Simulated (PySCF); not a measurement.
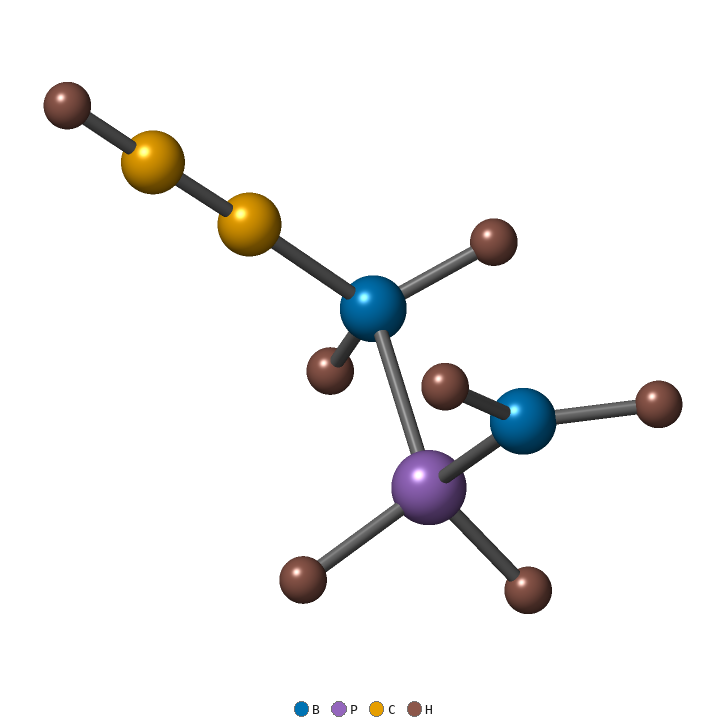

Simulated data, not a measurement (program: PySCF).

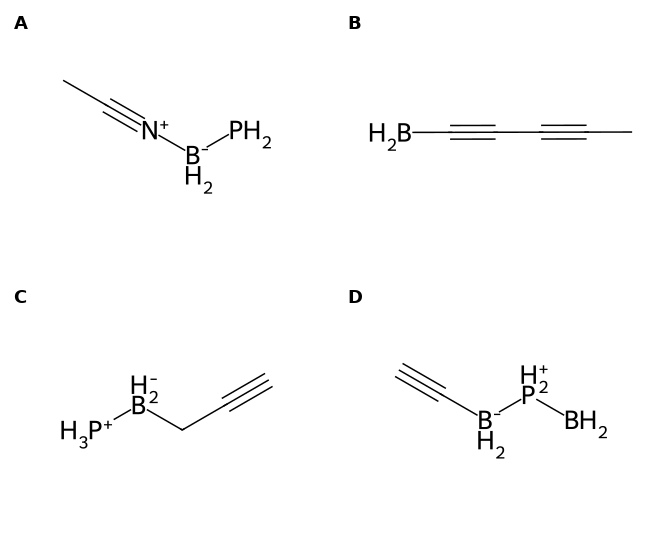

> Which structural formula matches the 3D model?

D, `B[PH2+][BH2-]C#C`.

Timing: 4 timed runs behind this (inputs of 11 to 13 atoms) took 26 to 29 s of wall time each, on one thread of Arm Neoverse V1. The hosts were shared with other jobs, which can slow a run.
